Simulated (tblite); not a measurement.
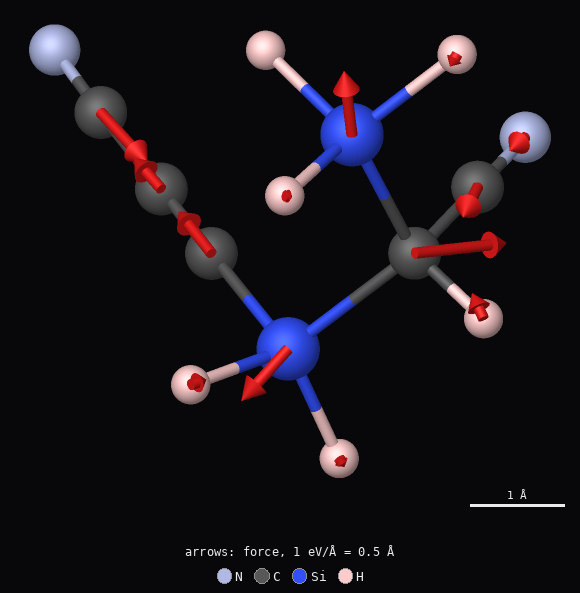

Starting geometry of C5H6N2Si2 with the computed forces as red arrows. A ball-and-stick model, seen from a free direction.

The calculation used GFN2-xTB geometry optimisation, gas phase in tblite 0.8.0. 

**Is this structure relaxed? If not, where do the atoms go?**

It isn't relaxed: the largest force vector, on a C atom, is 2.59 eV/Å. The final displacements have little in common with the starting forces (cosine between the two patterns 0.11). The largest move after the best rigid fit is that of an N atom, 0.64 Å. By element the largest moves are N 0.64 Å, H 0.48 Å, C 0.38 Å, Si 0.29 Å. Some distances before and after: C–C 1.493 → 1.423 Å, C–Si 1.855 → 1.924 Å, C–C 1.414 → 1.364 Å, H–Si 1.494 → 1.465 Å. Bond angles that change, for instance: H–Si–H 105.5° → 111.5°, Si–C–H 113.6° → 108.2°, C–Si–H 110.8° → 106.2°. Among other motions, groups turn about C–Si by about 20°. Over 119 geometry steps the energy falls by 27.9 kJ/mol.

The GFN2-xTB geometry optimisation behind this (15 atoms in its input) needed 0.74 s on one thread of Arm Neoverse V2, with a peak memory of 0.24 GiB. The host was shared with other jobs.
